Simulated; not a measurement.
## 1T-NiO2 monolayer in a perpendicular field

Wanted: the out-of-plane response of the 1T-NiO2 monolayer. A positive field points along +c.

Program: an electronic-structure code. Level of theory: plane-wave DFT, PBE-D3(BJ), built-in PAW. Results are calculated unless marked as measured.

### 1. The structure

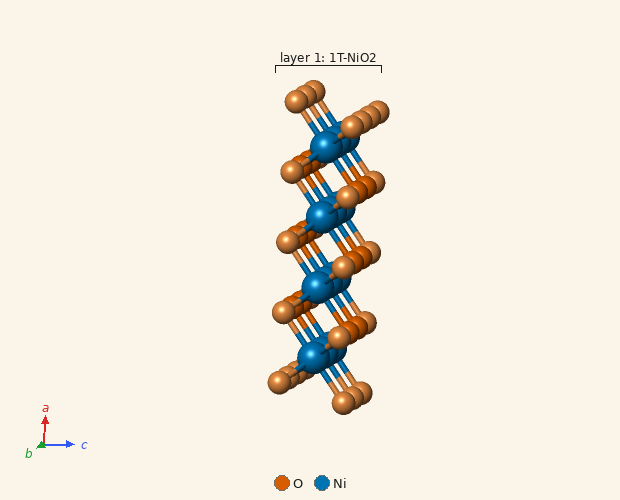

The cell as given, from the side, with the c axis across the page (oxygen orange, nickel blue). 3×2×1 cells are drawn. Some periodic images of atoms are drawn too.

The cell holds 3 atoms: 2 O and 1 Ni. Cell: a = 2.590 Å, b = 2.590 Å, c = 34.990 Å, α = 90.0°, β = 90.0°, γ = 120.0°. Vacuum lies along c.

Structure file:

```cif
data_structure
_symmetry_space_group_name_H-M 'P 1'
_symmetry_Int_Tables_number 1
_cell_length_a 2.5898
_cell_length_b 2.5898
_cell_length_c 34.9898
_cell_angle_alpha 90.000
_cell_angle_beta 90.000
_cell_angle_gamma 120.000
_cell_volume 203.25
loop_
_atom_site_label
_atom_site_type_symbol
_atom_site_fract_x
_atom_site_fract_y
_atom_site_fract_z
_atom_site_occupancy
O1 O 0.66667 0.33333 0.47157 1
Ni2 Ni 0.00000 0.00000 0.50000 1
O3 O 0.33333 0.66667 0.52843 1
```

### 2. Relaxation

The starting cell is a guess, so the in-plane lattice and the atoms are relaxed first, with the slab cut off from its images along the normal.

The input, input.yaml:

```yaml
crystal:
  lattice:
    - [2.589848, 0.0, 0.0]
    - [-1.294924, 2.2428741599, 0.0]
    - [0.0, 0.0, 34.9898191986]
  atoms:
    - { symbol: O, position: [0.6666666667, 0.3333333333, 0.4715657405] }
    - { symbol: Ni, position: [0.0, 0.0, 0.5] }
    - { symbol: O, position: [0.3333333333, 0.6666666667, 0.5284342595] }
  periodic: [true, true, false]
kpoints:
  mp_grid: { grid: [12, 12, 1] }
hamiltonian:
  xc: pbe
  dispersion: d3bj
scf:
  occupations: { method: fermi_dirac, width: 0.05 }
  convergence: { dr2_threshold: 1.0e-09 }
relax:
  f_tol: 0.004
  max_steps: 90
  cell: {}
output:
  write_potential: true
  write_density: true
  volumetric_format: npy
```

The run is started by

```bash
$ dft run input.yaml --threads 2 --pin off --max-ram 3072MiB --backend cpu --events-out ev --progress --plain --runs-dir out
```

Numbers of over 12 decimals in the logs are rounded to 6 here.

The program printed:

```text
Warning: relax.cell: scf.convergence.dr2_threshold = 1e-9 eV is looser than the 2.0868728378e-10 eV advised for a relaxation that steers and ends on the stress (1e-10 eV for each atom of the cell: 3, times the square of relax.cell.stress_2d_tol = 0.05 N/m over 12.0 Å (the atoms' height at the walk's start and 5 Å past either face), 4.170e-2 GPa, over a crystal's default 0.05). What an SCF threshold leaves in a stress goes as its square root, and in the free energy as the threshold itself, and one threshold admits the most on a small cell: [figures from the program's tests cut] Set scf.convergence.dr2_threshold to 2.0868728378e-10 eV or tighter. [rest of the remark cut]
Engine: dft, aarch64-unknown-linux-gnu
Pseudopotentials: kind: paw
Pseudopotential: O, paw, valence charge 6, recommended cutoff 420 eV (normal), O.paw
Pseudopotential: Ni, paw, valence charge 18, recommended cutoff 420 eV (normal), Ni.paw
Functional definition: PBE
  parameter kappa = 0.804
  parameter beta = 0.066725
  exchange = pbe_x(kappa = kappa, mu = beta*pi^2/3)
  correlation = pbe_c(beta = beta)
Crystal: 3 atoms, lattice volume = 203.245 Å³
Basis set: ecut = 420 eV, 4071 PW (Γ), exchange–correlation on 36×36×480 points (8 copies of the dense FFT grid, shifted against one another)
Bands: 19, of which v1, the nominal top of the filled ones, is band 15 counted from 1 (14 counted from 0)
Symmetry: 12 space group operations
Space group: P-3m1 (ITA 164), of the structure as read, at distance tolerance 5.9e-5 Å
k-points: 19 of 144
Non-local potential: O, projectors of the file, l = 0: 2, l = 1: 2, l = 2: 1
Non-local potential: Ni, projectors of the file, l = 0: 3, l = 1: 2, l = 2: 3, l = 3: 1
PAW form: soft (Blöchl's): semilocal exchange-correlation on the pseudo side does not see the compensation charge
PAW one-centre angular grid: O, 110 points (default); XC on 64 Gauss nodes
PAW one-centre angular grid: Ni, 590 points (default); XC on 64 Gauss nodes
Initial density: superposition of atomic densities (neutral atoms: chi_scale 0, normalization atom), corrected by the library's trained network
Initial wavefunctions: pseudopotential atomic-orbital guess
Functional: x = pbe(κ = 0.804, μ = 0.219515), c = pbe(β = 0.066725)
SCF iter   1: F=—  HF=-6971.460604 eV  |F-HF|=—  |Δ(HF+E_count)|=         —  Δρ=5.18e-3  dr2=2.92e-2  ethr=1.77e-3  ⟨swp⟩=12.5  Hψ=3018  notcnv=0
preconditioner: auto → Resta (q_TF=auto, 1.983 Å⁻¹)  ε∞=1.9  [insulator: Δε(μ)=1.811 eV  Ē_g=12.916 eV  σ=0.050 eV  W_gap=1.00  n_scr=22 (ndim 8)  ℏωp=12.2 eV  f_vac=0.856  D(μ)=0.00/eV (n_scr^D=0)  ε∞_Penn≈1.9  vacuum switching on, ρ_ref=1.2e-2 e/Å³]
SCF iter   2: F=—  HF=-6971.473820 eV  |F-HF|=—  |Δ(HF+E_count)|=   1.32e-2  Δρ=9.29e-3  dr2=1.29e-1  ethr=9.74e-5  ⟨swp⟩=4.7  Hψ=1198  notcnv=0
SCF iter   3: F=—  HF=-6971.458373 eV  |F-HF|=—  |Δ(HF+E_count)|=   1.54e-2  Δρ=2.24e-3  dr2=5.57e-3  ethr=9.74e-5  ⟨swp⟩=3.6  Hψ=899  notcnv=0
SCF iter   4: F=—  HF=-6971.458030 eV  |F-HF|=—  |Δ(HF+E_count)|=   3.43e-4  Δρ=3.29e-4  dr2=9.28e-5  ethr=1.86e-5  ⟨swp⟩=3.8  Hψ=709  notcnv=0
SCF iter   5: F=—  HF=-6971.458108 eV  |F-HF|=—  |Δ(HF+E_count)|=   7.80e-5  Δρ=9.62e-5  dr2=9.72e-6  ethr=3.09e-7  ⟨swp⟩=3.5  Hψ=959  notcnv=0
SCF iter   6: F=—  HF=-6971.458118 eV  |F-HF|=—  |Δ(HF+E_count)|=   1.04e-5  Δρ=2.68e-5  dr2=9.15e-7  ethr=3.24e-8  ⟨swp⟩=3.8  Hψ=934  notcnv=0
SCF iter   7: F=—  HF=-6971.458104 eV  |F-HF|=—  |Δ(HF+E_count)|=   1.43e-5  Δρ=3.97e-6  dr2=2.54e-8  ethr=3.05e-9  ⟨swp⟩=3.4  Hψ=706  notcnv=0
SCF iter   8: F=—  HF=-6971.458104 eV  |F-HF|=—  |Δ(HF+E_count)|=   2.42e-7  Δρ=1.04e-6  dr2=1.72e-9  ethr=8.48e-11  ⟨swp⟩=2.5  Hψ=676  notcnv=0
SCF iter   9: F=-6971.458104 eV  HF=-6971.458104 eV  |F-HF|=6.37e-11  |Δ(HF+E_count)|=   5.44e-8  Δρ=3.14e-7  dr2=1.29e-10  ethr=3.33e-12  ⟨swp⟩=12.5  Hψ=2903  notcnv=0
SCF 1 converged in 9 iterations: F = -6971.458104 eV  dr2 = 1.29e-10
  greatest PAW one-centre occupation: 1.000 electrons in one spin orbital (limit 2), on the Ni atom at site 1 (counted from 0), in its partial waves of l = 0
relax step   1: F+E_penalty+E_count = -6971.45810449 eV  Δ(F+E_penalty+E_count) = +0.000e0 eV  max|allowed force component| = 1.324e0 eV/Å  Δτ_max = 0.0000 Å  P = +23.816 N/m  Ω = 203.245 Å³  fix = [c, alpha, beta]  reactions: c +0.000 N/m  (9 SCF iters, accepted)
Crystal: 3 atoms, lattice volume = 216.768 Å³
Basis set: ecut = 420 eV, 4323 PW (Γ), exchange–correlation on 36×36×480 points (8 copies of the dense FFT grid, shifted against one another)
Initial density: handed on by an earlier stage of this run
Initial wavefunctions: those handed on with the density
iter 1 solved again at ethr=3.52e-4 eV; its pass at ethr=3.10e-3 eV (dr2=1.06e-1 eV) is discarded
SCF iter   1: F=—  HF=-6971.848597 eV  |F-HF|=—  |Δ(HF+E_count)|=         —  Δρ=8.30e-3  dr2=1.07e-1  ethr=3.52e-4  ⟨swp⟩=2.8  Hψ=2805  notcnv=0  defer=1
preconditioner: auto → Resta (q_TF=auto, 1.962 Å⁻¹)  ε∞=1.9  [insulator: Δε(μ)=1.608 eV  Ē_g=12.467 eV  σ=0.050 eV  W_gap=1.00  n_scr=20 (ndim 8)  ℏωp=11.8 eV  f_vac=0.860  D(μ)=0.00/eV (n_scr^D=0)  ε∞_Penn≈1.9  vacuum switching on, ρ_ref=1.1e-2 e/Å³]
SCF iter   2: F=—  HF=-6971.900070 eV  |F-HF|=—  |Δ(HF+E_count)|=   5.15e-2  Δρ=1.81e-2  dr2=5.23e-1  ethr=3.52e-4  ⟨swp⟩=3.7  Hψ=814  notcnv=0  recentre
SCF iter   3: F=—  HF=-6971.837788 eV  |F-HF|=—  |Δ(HF+E_count)|=   6.23e-2  Δρ=3.07e-3  dr2=1.11e-2  ethr=3.52e-4  ⟨swp⟩=4.3  Hψ=1035  notcnv=0
SCF iter   4: F=—  HF=-6971.837842 eV  |F-HF|=—  |Δ(HF+E_count)|=   5.43e-5  Δρ=5.88e-4  dr2=2.03e-4  ethr=3.69e-5  ⟨swp⟩=2.7  Hψ=717  notcnv=0
SCF iter   5: F=—  HF=-6971.838009 eV  |F-HF|=—  |Δ(HF+E_count)|=   1.67e-4  Δρ=1.55e-4  dr2=2.93e-5  ethr=6.75e-7  ⟨swp⟩=3.3  Hψ=866  notcnv=0
SCF iter   6: F=—  HF=-6971.838053 eV  |F-HF|=—  |Δ(HF+E_count)|=   4.45e-5  Δρ=4.35e-5  dr2=2.35e-6  ethr=9.76e-8  ⟨swp⟩=3.6  Hψ=828  notcnv=0
SCF iter   7: F=—  HF=-6971.838043 eV  |F-HF|=—  |Δ(HF+E_count)|=   1.01e-5  Δρ=1.09e-5  dr2=1.65e-7  ethr=7.83e-9  ⟨swp⟩=3.3  Hψ=623  notcnv=0
SCF iter   8: F=—  HF=-6971.838043 eV  |F-HF|=—  |Δ(HF+E_count)|=   2.20e-7  Δρ=4.37e-6  dr2=2.90e-8  ethr=5.50e-10  ⟨swp⟩=2.8  Hψ=702  notcnv=0
SCF iter   9: F=-6971.838043 eV  HF=-6971.838043 eV  |F-HF|=1.51e-10  |Δ(HF+E_count)|=   9.98e-9  Δρ=3.93e-7  dr2=1.71e-10  ethr=3.33e-12  ⟨swp⟩=10.9  Hψ=3299  notcnv=0
SCF 2 converged in 9 iterations: F = -6971.838043 eV  dr2 = 1.71e-10
[...]
relax step   4: F+E_penalty+E_count = -6971.99969496 eV  Δ(F+E_penalty+E_count) = -2.292e-3 eV  max|allowed force component| = 3.982e-2 eV/Å  Δτ_max = 0.0015 Å  P = +0.174 N/m  Ω = 234.703 Å³  energy of the carried Pulay correction = -2.400e-2 eV  fix = [c, alpha, beta]  reactions: c +0.000 N/m  (8 SCF iters, accepted)
[...]
relax step   5: F+E_penalty+E_count = -6971.99968827 eV  Δ(F+E_penalty+E_count) = +6.686e-6 eV  max|allowed force component| = 4.384e-3 eV/Å  Δτ_max = 0.0015 Å  P = +0.001 N/m  Ω = 234.838 Å³  energy of the carried Pulay correction = -2.410e-2 eV  fix = [c, alpha, beta]  reactions: c +0.000 N/m  (7 SCF iters, accepted)
[...]
relax step   6: F+E_penalty+E_count = -6971.99970681 eV  Δ(F+E_penalty+E_count) = -1.853e-5 eV  max|allowed force component| = 1.384e-5 eV/Å  Δτ_max = 0.0003 Å  P = -0.001 N/m  Ω = 234.813 Å³  energy of the carried Pulay correction = -2.408e-2 eV  fix = [c, alpha, beta]  reactions: c -0.000 N/m  (6 SCF iters, accepted)
[...]
relax step   7: F+E_penalty+E_count = -6972.06548828 eV  Δ(F+E_penalty+E_count) = -6.578e-2 eV  max|allowed force component| = 1.141e-2 eV/Å  Δτ_max = 0.0000 Å  P = +1.819 N/m  Ω = 234.813 Å³  fix = [c, alpha, beta]  reactions: c +0.000 N/m  stress off target by 1.82e0 N/m on what of the cell is left free  SCF on the basis re-selected at this cell (its energy is not comparable with the rows above)  (8 SCF iters)
[...]
relax step   8: F+E_penalty+E_count = -6972.06952325 eV  Δ(F+E_penalty+E_count) = -4.035e-3 eV  max|allowed force component| = 1.350e-3 eV/Å  Δτ_max = 0.0086 Å  P = +0.403 N/m  Ω = 238.309 Å³  energy of the carried Pulay correction = -2.740e-3 eV  fix = [c, alpha, beta]  reactions: c +0.000 N/m  (10 SCF iters, accepted)
[...]
relax step   9: F+E_penalty+E_count = -6972.06901451 eV  Δ(F+E_penalty+E_count) = +5.087e-4 eV  max|allowed force component| = 2.482e-3 eV/Å  Δτ_max = 0.0025 Å  P = -0.005 N/m  Ω = 239.347 Å³  energy of the carried Pulay correction = -3.618e-3 eV  fix = [c, alpha, beta]  reactions: c -0.000 N/m  (7 SCF iters, accepted)
iter 1 solved again at ethr=1.51e-7 eV; its pass at ethr=3.10e-3 eV (dr2=4.53e-5 eV) is discarded
SCF iter   1: F=—  HF=-6972.065716 eV  |F-HF|=—  |Δ(HF+E_count)|=         —  Δρ=2.56e-4  dr2=5.23e-6  ethr=1.51e-7  ⟨swp⟩=5.6  Hψ=4237  notcnv=0
preconditioner: auto → Resta (q_TF=auto, 1.930 Å⁻¹)  ε∞=1.9  [insulator: Δε(μ)=1.320 eV  Ē_g=11.798 eV  σ=0.050 eV  W_gap=1.00  n_scr=20 (ndim 8)  ℏωp=11.3 eV  f_vac=0.859  D(μ)=0.00/eV (n_scr^D=0)  ε∞_Penn≈1.9  vacuum switching on, ρ_ref=1.0e-2 e/Å³]
SCF iter   2: F=—  HF=-6972.070220 eV  |F-HF|=—  |Δ(HF+E_count)|=   4.50e-3  Δρ=1.29e-4  dr2=2.69e-6  ethr=1.74e-8  ⟨swp⟩=3.1  Hψ=833  notcnv=0
SCF iter   3: F=—  HF=-6972.072091 eV  |F-HF|=—  |Δ(HF+E_count)|=   1.87e-3  Δρ=1.15e-4  dr2=1.77e-5  ethr=8.96e-9  ⟨swp⟩=3.8  Hψ=964  notcnv=0  recentre
SCF iter   4: F=—  HF=-6972.072727 eV  |F-HF|=—  |Δ(HF+E_count)|=   6.35e-4  Δρ=1.68e-5  dr2=1.19e-7  ethr=8.96e-9  ⟨swp⟩=3.7  Hψ=888  notcnv=0
SCF iter   5: F=—  HF=-6972.072848 eV  |F-HF|=—  |Δ(HF+E_count)|=   1.21e-4  Δρ=2.13e-6  dr2=9.27e-9  ethr=3.96e-10  ⟨swp⟩=3.2  Hψ=772  notcnv=0
iter 6 met the thresholds in force, and the SCF goes on: an eigenvalue changes by 2.42 meV, over its tolerance of 1.02 meV (output.eigenvalues, Limitations)
SCF iter   6: F=-6972.072848 eV  HF=-6972.072848 eV  |F-HF|=1.09e-7  |Δ(HF+E_count)|=   2.89e-7  Δρ=2.31e-7  dr2=6.28e-11  ethr=3.33e-12  ⟨swp⟩=18.5  Hψ=3586  notcnv=0
SCF iter   7: F=-6972.072848 eV  HF=-6972.072848 eV  |F-HF|=3.25e-9  |Δ(HF+E_count)|=   1.06e-7  Δρ=1.69e-7  dr2=4.61e-11  ethr=1.00e-12  ⟨swp⟩=10.2  Hψ=2663  notcnv=0
SCF 10 converged in 7 iterations: F = -6972.072848 eV  dr2 = 4.61e-11
relax step  10: F+E_penalty+E_count = -6972.07284824 eV  Δ(F+E_penalty+E_count) = -3.834e-3 eV  max|allowed force component| = 2.357e-3 eV/Å  Δτ_max = 0.0000 Å  P = +0.027 N/m  Ω = 239.347 Å³  fix = [c, alpha, beta]  reactions: c +0.000 N/m  stress off target by 2.66e-2 N/m on what of the cell is left free  SCF on the basis re-selected at this cell (its energy is not comparable with the rows above)  (7 SCF iters)
basis re-selected at this cell: Δ(F+E_penalty+E_count) = -3.834e-3 eV, ΔP = +0.032 N/m vs the last step (what re-selecting the basis moved, of the pressure what is left beyond the Pulay correction that the steps carried, after the strain that the cell walked since its last selection, with what the two solves' SCF thresholds leave and, on support functions, any second-order correction that the steps lacked; it is no m [...]
WARN: The output density's exchange-correlation potential varies sharply where the density is thin. Do not read a vacuum level from v_tot or v_xc, or from such a field of the output density. On a cell that repeats whose density bears no net charge and no dipole along the vacuum's axis use v_es (v_loc + v_h of the components); under efield.dipole_correction with no amplitude use v_es + v_field, which holds any externa [...]
SCF converged after 7 iterations
an eigenvalue changed by more than its tolerance at an iteration that met the thresholds in force, so the SCF went on 1 time: the last check found none over its tolerance
Free energy (F): -6972.072848 eV
Harris-Foulkes:  -6972.072848 eV  (|F-HF|=3.25e-9)
Internal energy: -6972.072848 eV  (E = F + TS)
E sigma→0 (E₀):  -6972.072848 eV
Entropy (-TS):   -0.000000 eV (-0.000 meV/atom)
Fermi energy:    -7.444016 eV
--- Per-component energies (eV) ---
  E_band       = -959.164027
  E_kinetic    = 623.120822
  E_local      = -98739.162627  (includes V_loc(G=0)·N_el)
  E_nonlocal   = 722.028628
  E_hartree    = 48652.975220
  E_xc         = -230.862684
  E_vxc        = -295.655020  (∫ρ·V_xc dr)
  E_paw        = -1934.113634  (= ΣΔE_a)
  E_vpaw       = -575.450481  (= ΣTr[D̂ρ^β])
  E_aug_tail   = 0.004814  (compensation charges beyond the density's cutoff)
  E_ewald      = 43934.248921
  E_disp       = -0.312308  (pairwise vdW)
  E_smearing   = -0.000000  (= −TS)
  E_closure    = 0.000000  (closes the sum)
  Σ components = -6972.072848   (vs F -6972.072848, Δ=0.00e0)
--- Forces (eV/Å), atoms counted from 1 ---
  atom   1  O      0.00000000     0.00000000     0.00235695
  atom   2  Ni     0.00000000     0.00000000     0.00000000
  atom   3  O     -0.00000000    -0.00000000    -0.00235695
  max |Σ_I F_I| component: 9.25e-18 eV/Å
--- 2D stress c σ (N/m, compression-positive) ---
        0.026567      -0.000000       0.000000
       -0.000000       0.026567       0.000000
        0.000000       0.000000       0.000000
  P = ½ c Tr σ = 0.0266 N/m
--- Band table (eV; the first three rows and the last of 19) ---
  k-point 0: bands = [... 11 lower, -9.3095, -9.0037, -9.0037, -8.1992, -5.6968, -5.6968, -0.8258, -0.3464]
  k-point 1: bands = [... 11 lower, -9.1909, -9.1115, -8.8712, -8.1316, -5.9265, -5.7487, -0.5965, -0.1781]
  k-point 2: bands = [... 11 lower, -9.3236, -8.8135, -8.7129, -8.1333, -6.4482, -5.8545, 0.0235, 0.3175]
  k-point 18: bands = [... 11 lower, -10.7132, -9.7249, -8.7186, -8.7186, -6.4418, -6.4418, 6.3711, 6.3847]
  the weakly bound empty levels are not read free of the cell's end (no_gap_told)
--- Relaxed structure (8 steps of the walk, 8 accepted, 2 SCFs on fresh bases) ---
  F+E_penalty+E_count = -6972.07284824 eV   max|allowed force component| = 2.357e-3 eV/Å   (the final SCF, on the basis selected at the relaxed cell)
  cell:  # Å, volume = 239.3470 Å³
    - [2.810463, 0.0, 0]
    - [-1.405231, 2.433932, 0]
    - [0, 0, 34.9898191986]
  atoms:
    - { symbol: O, position: [0.666667, 0.333333, 0.472963] }
    - { symbol: Ni, position: [0, 0, 0.5] }
    - { symbol: O, position: [0.333333, 0.666667, 0.527037] }
```

Run time: 29 s. Hardware: 2 threads of Arm Neoverse V1, shared host; peak memory 0.5 GiB; 56 s of CPU time.

This run has no spin polarisation, although Ni can carry a moment.

Step by step:

```csv
step,energy less that of the first step (eV),largest force component (eV/Å),volume (Å³)
1,0.0000,1.3236,203.25
2,-0.3799,0.6992,216.77
3,-0.5393,0.1796,232.58
4,-0.5416,0.0398,234.70
5,-0.5416,0.0044,234.84
6,-0.5416,0.0000,234.81
7*,-0.6074,0.0114,234.81
8,-0.6114,0.0014,238.31
9,-0.6109,0.0025,239.35
10*,-0.6147,0.0024,239.35
```

Relaxation steps marked * repeat the geometry before them on a plane-wave basis chosen anew for their cell, so energy and pressure can jump there.

The run keeps the 12 symmetry operations that it works with, so distortions that break them were not tested.

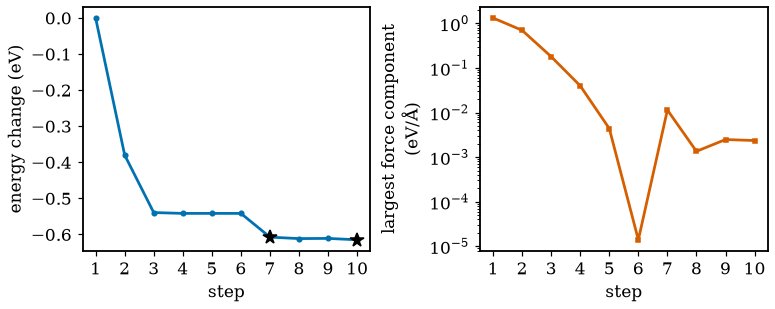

Energy and largest force along the relaxation. Stars mark steps on a basis chosen anew.

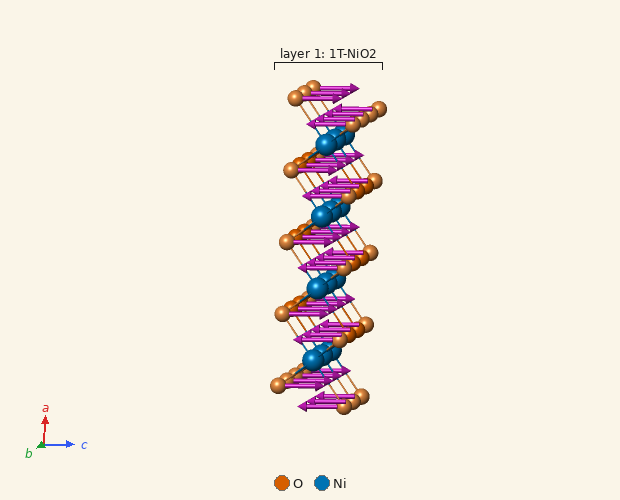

Displacements in the relaxation, exaggerated, measured against the changing cell; the longest in the cell stands for 0.05 Å. 3×2×1 cells are drawn. Some periodic images of atoms are drawn too.

```csv
cell as run,before,after,change
a (Å),2.590,2.810,+8.5 %
b (Å),2.590,2.810,+8.5 %
```

The atoms that moved most (Å, along periodic axes as changes of fractional coordinates times the final cell, across vacuum about the mean position):

```csv
atom,dx,dy,dz,length
O1,0.000,0.000,0.049,0.049
O3,0.000,0.000,-0.049,0.049
```

Final coordinates:

```xyz
3
Lattice="2.8105 0.0000 0.0000 -1.4052 2.4339 0.0000 0.0000 0.0000 34.9898" Properties=species:S:1:pos:R:3
O     1.4052    0.8113   16.5489
Ni    0.0000    0.0000   17.4949
O     0.0000    1.6226   18.4409
```

The lattice constant a goes from 2.590 to 2.810 Å.

(Continued in part 2 of 2.)

[Logs are printed without paths, hosts, clocks, repeated set-up lines and the standing remarks that a program may print on its own settings, such as how far it seeks lower states.]

[Hosts, paths, dates, database ids (printed as entryN), source tags and the programs' standing remarks are cut or masked in the printed files.]

[Maps of the electrostatic potential energy from the program leave out the sawtooth potential of an applied field or a dipole correction, so their vacuum need not be flat; planar profiles and work functions include it.]
